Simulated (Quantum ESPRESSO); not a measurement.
# puckered GeSe, 1 layer, stepped through biaxial strain, part 3 of 8

Aim: how the results for puckered GeSe, 1 layer change with biaxial strain.

Quantum ESPRESSO 7.5; plane-wave DFT, PBE, GBRV ultrasoft pseudopotentials.

So far. Step 2 (Variable-cell relaxation of the reference):  The last row is no step: it is a fresh SCF in the final cell with a new plane-wave basis, -0 meV from the row before. Step 3 (Relaxation with pw.x, -4 %): The relaxation lowers the energy by 12 meV an atom.

### 4. SCF with pw.x, -4 %

The self-consistent run of this member.

The input, m0.scf.in:

```
&control
  prefix = 'm0.scf'
  outdir = './out'
  pseudo_dir = './pseudo'
  calculation = 'scf'
  tprnfor = .true.
/
&system
  ibrav = 0
  nat = 4
  ntyp = 2
  ecutwfc = 40
  ecutrho = 200
  occupations = 'smearing'
  smearing = 'fd'
  degauss = 0.002
  nbnd = 24
/
&electrons
  conv_thr = 1e-09
  mixing_beta = 0.4
  electron_maxstep = 120
  mixing_mode = 'plain'
/
ATOMIC_SPECIES
  Ge  72.6300  ge_pbe_v1.4.uspp.F.UPF
  Se  78.9710  se_pbe_v1.uspp.F.UPF
CELL_PARAMETERS angstrom
  4.11531745056000 0.00000000000000 0.00000000000000
  0.00000000000000 3.81248989920000 0.00000000000000
  0.00000000000000 0.00000000000000 17.59600000000000
ATOMIC_POSITIONS crystal
  Ge  0.030466966100 0.000000000000 0.432447448100
  Se  0.469533033900 0.500000000000 0.422982305800
  Se  0.969533033900 0.000000000000 0.577017694200
  Ge  0.530466966100 0.500000000000 0.567552551900
K_POINTS automatic
  8 8 1 0 0 0
```

On the command line:

```sh
> OMP_NUM_THREADS=1 mpirun -n 4 pw.x -nk 4 -in m0.scf.in > m0.scf.out
```

What it wrote:

```text
[banner, memory and clock lines left out]
Program PWSCF v.7.5 starts
[citation notice left out]

[...]
Message from routine setup:
[...]
bravais-lattice index     =            0
     lattice parameter (alat)  =       7.7768  a.u.
     unit-cell volume          =    1863.0418 (a.u.)^3
     number of atoms/cell      =            4
     number of atomic types    =            2
     number of electrons       =        40.00
     number of Kohn-Sham states=           24
     kinetic-energy cutoff     =      40.0000  Ry
     charge density cutoff     =     200.0000  Ry
     scf convergence threshold =      1.0E-09
     mixing beta               =       0.4000
     number of iterations used =            8  plain     mixing
     Exchange-correlation= SLA  PW   PBE  PBE
                           (   1   4   3   4   0   0   0)

[...]
PseudoPot. # 1 for Ge read from file:
     ./pseudo/ge_pbe_v1.4.uspp.F.UPF
     Pseudo is Ultrasoft + core correction, Zval = 14.0
     Generated by new atomic code, or converted to UPF format
     Using radial grid of  873 points,  6 beta functions with:
                l(1) =   0
                l(2) =   0
                l(3) =   1
                l(4) =   1
                l(5) =   2
                l(6) =   2
     Q(r) pseudized with  8 coefficients,  rinner =    1.400   1.400   1.400
                                                       1.400   1.400

     PseudoPot. # 2 for Se read from file:
     ./pseudo/se_pbe_v1.uspp.F.UPF
     Pseudo is Ultrasoft + core correction, Zval =  6.0
     Generated by new atomic code, or converted to UPF format
     Using radial grid of  877 points,  6 beta functions with:
                l(1) =   0
                l(2) =   0
                l(3) =   1
                l(4) =   1
                l(5) =   2
                l(6) =   2
     Q(r) pseudized with  8 coefficients,  rinner =    1.300   1.300   1.300
                                                       1.300   1.300

     atomic species   valence    mass     pseudopotential
     Ge               14.00    72.63000     Ge( 1.00)
     Se                6.00    78.97100     Se( 1.00)

      4 Sym. Ops. (no inversion) found ( 2 have fractional translation)

[...]
number of k points=    25  Fermi-Dirac smearing, width (Ry)=  0.0020
[...]
Dense  grid:    88995 G-vectors     FFT dimensions: (  36,  36, 150)

     Smooth grid:    63771 G-vectors     FFT dimensions: (  32,  30, 135)

     Initial potential from superposition of free atoms

     starting charge      39.9981, renormalised to      40.0000

     negative rho (up, down):  2.840E-04 0.000E+00
     Starting wfcs are   26 randomized atomic wfcs

     per-process dynamical memory:    80.1 Mb

     Self-consistent Calculation

     iteration #  1     ecut=    40.00 Ry     beta= 0.40
     Davidson diagonalization with overlap
     ethr =  1.00E-02,  avg # of iterations =  2.2

     Threshold (ethr) on eigenvalues was too large:
     Diagonalizing with lowered threshold

     Davidson diagonalization with overlap
     ethr =  1.69E-04,  avg # of iterations =  3.2

     negative rho (up, down):  2.463E-04 0.000E+00

     total energy              =    -514.54644646 Ry
     estimated scf accuracy    <       0.06643387 Ry

     iteration #  2     ecut=    40.00 Ry     beta= 0.40
[...]
negative rho (up, down):  2.574E-04 0.000E+00

[...]
total energy              =    -514.55608618 Ry
     estimated scf accuracy    <       0.00755803 Ry

     iteration #  3     ecut=    40.00 Ry     beta= 0.40
[...]
negative rho (up, down):  3.210E-04 0.000E+00

[...]
total energy              =    -514.55622855 Ry
     estimated scf accuracy    <       0.00206683 Ry

     iteration #  4     ecut=    40.00 Ry     beta= 0.40
[...]
negative rho (up, down):  3.173E-04 0.000E+00

[...]
total energy              =    -514.55637938 Ry
     estimated scf accuracy    <       0.00005620 Ry

     iteration #  5     ecut=    40.00 Ry     beta= 0.40
[...]
negative rho (up, down):  3.171E-04 0.000E+00

[...]
total energy              =    -514.55642681 Ry
     estimated scf accuracy    <       0.00001052 Ry

     iteration #  6     ecut=    40.00 Ry     beta= 0.40
[...]
negative rho (up, down):  3.193E-04 0.000E+00

[...]
total energy              =    -514.55642871 Ry
     estimated scf accuracy    <       0.00000044 Ry

     iteration #  7     ecut=    40.00 Ry     beta= 0.40
[...]
negative rho (up, down):  3.214E-04 0.000E+00

[...]
total energy              =    -514.55642903 Ry
     estimated scf accuracy    <       0.00000010 Ry

     iteration #  8     ecut=    40.00 Ry     beta= 0.40
[...]
negative rho (up, down):  3.232E-04 0.000E+00

[...]
total energy              =    -514.55642906 Ry
     estimated scf accuracy    <          8.0E-09 Ry

     iteration #  9     ecut=    40.00 Ry     beta= 0.40
[...]
negative rho (up, down):  3.246E-04 0.000E+00

[...]
total energy              =    -514.55642905 Ry
     estimated scf accuracy    <          2.1E-09 Ry

     iteration # 10     ecut=    40.00 Ry     beta= 0.40
[...]
negative rho (up, down):  3.269E-04 0.000E+00

[...]
End of self-consistent calculation

          k = 0.0000 0.0000 0.0000 (  7971 PWs)   bands (ev):

   -25.0459 -25.0336 -25.0328 -25.0312 -25.0262 -25.0186 -25.0141 -25.0124
   -25.0104 -25.0047 -14.9147 -13.5256  -7.5126  -6.5102  -4.3818  -4.2708
    -3.6625  -2.7602  -2.3268  -1.5114   1.1423   2.6586   3.3152   3.7322

          k = 0.0000 0.1349 0.0000 (  7969 PWs)   bands (ev):

   -25.0447 -25.0336 -25.0329 -25.0318 -25.0257 -25.0188 -25.0146 -25.0115
   -25.0111 -25.0045 -14.8035 -13.4657  -7.8263  -6.7385  -4.5094  -4.1607
    -3.5591  -2.7486  -1.9723  -1.5205   1.1031   3.1681   3.1971   3.4709

[...]
the Fermi energy is     0.3008 ev

!    total energy              =    -514.55642905 Ry
     estimated scf accuracy    <          1.5E-10 Ry
     smearing contrib. (-TS)   =      -0.00000001 Ry
     internal energy E=F+TS    =    -514.55642904 Ry

     The total energy is F=E-TS. E is the sum of the following terms:
     one-electron contribution =   -1354.91510978 Ry
     hartree contribution      =     697.71134433 Ry
     xc contribution           =    -175.87456712 Ry
     ewald contribution        =     318.52190353 Ry

     convergence has been achieved in  10 iterations

     negative rho (up, down):  3.269E-04 0.000E+00

     Forces acting on atoms (cartesian axes, Ry/au):

     atom    1 type  1   force =    -0.00008873    0.00000000    0.00001485
     atom    2 type  2   force =     0.00008873    0.00000000   -0.00003972
     atom    3 type  2   force =     0.00008873    0.00000000    0.00003972
     atom    4 type  1   force =    -0.00008873   -0.00000000   -0.00001485

     Total force =     0.000187     Total SCF correction =     0.000056
     SCF correction compared to forces is large: reduce conv_thr to get better values

[...]
```

The job ended after 35 s (4 MPI ranks of Arm Neoverse V1, shared host; peak memory 0.69 GiB).

This step gave:

- free energy: -7000.8969 eV
- valence top, on the run's zero: -0.04271 eV
- conduction bottom, on the run's zero: 0.6443 eV
- gap by band count: 0.6870 eV

### 5. Electrostatic potential, -4 %

plot_num = 11 writes the bare and Hartree potential, from which vacuum levels or, in a crystal, the mean potential are read.

The input, m0.pot.in:

```
&inputpp
  prefix = 'm0.scf'
  outdir = './out'
  filplot = 'm0.pot.dat'
  plot_num = 11
/
```

On the command line:

```sh
> OMP_NUM_THREADS=1 mpirun -n 4 pp.x -in m0.pot.in > m0.pot.out
```

What it wrote:

```text
[banner, memory and clock lines left out]
Program POST-PROC v.7.5 starts

          URL

     ./out/m0.scf.save/

     IMPORTANT: XC functional enforced from input :
     Exchange-correlation= PBE
                           (   1   4   3   4   0   0   0)
     Any further DFT definition will be discarded
     Please, verify this is what you really want

     negative rho (up, down):  3.269E-04 0.000E+00

     Calling punch_plot, plot_num =  11
     Writing data to file  m0.pot.dat
     Message from routine chdens:
     namelist plot not found or invalid, exiting
```

The job ended after 1.1 s (4 MPI ranks; peak memory 0.11 GiB).

This step gave:

- slope of the potential above: 1.03e-4 eV/Å
- upper vacuum line continued to the top atoms, over the valence top: 3.973 eV
- slope of the potential below: -6.84e-5 eV/Å
- lower vacuum line continued to the bottom atoms, over the valence top: 3.974 eV
- vacuum level at the upper face over the valence top of the mesh: 3.974 eV
- vacuum level at the lower face over the valence top of the mesh: 3.974 eV

Electrostatic potential energy of an electron; zero at the highest filled level of the SCF mesh. The potential energy, planar mean by z:

```
z (Å)  potential energy, planar mean (eV)
    0                                3.97
    2                                3.97
    4                                3.97
    6                                3.28
    8                               -8.97
   10                               -15.6
   12                                3.76
   14                                3.97
   16                                3.97
```

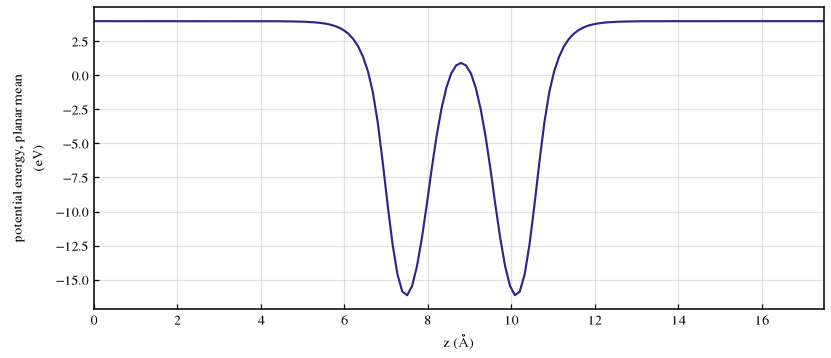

Potential energy, planar mean against z.

[end of part 3 of 8]

[Logs are printed without paths, hosts, clocks, repeated set-up lines and the standing remarks that a program may print on its own settings, such as how far it seeks lower states.]

[Hosts, paths, dates, database ids (printed as entryN), source tags and the programs' standing remarks are cut or masked in the printed files.]

[Maps of the electrostatic potential energy from the unnamed code leave out the sawtooth potential of an applied field or a dipole correction, so their vacuum need not be flat; planar profiles and work functions include it.]
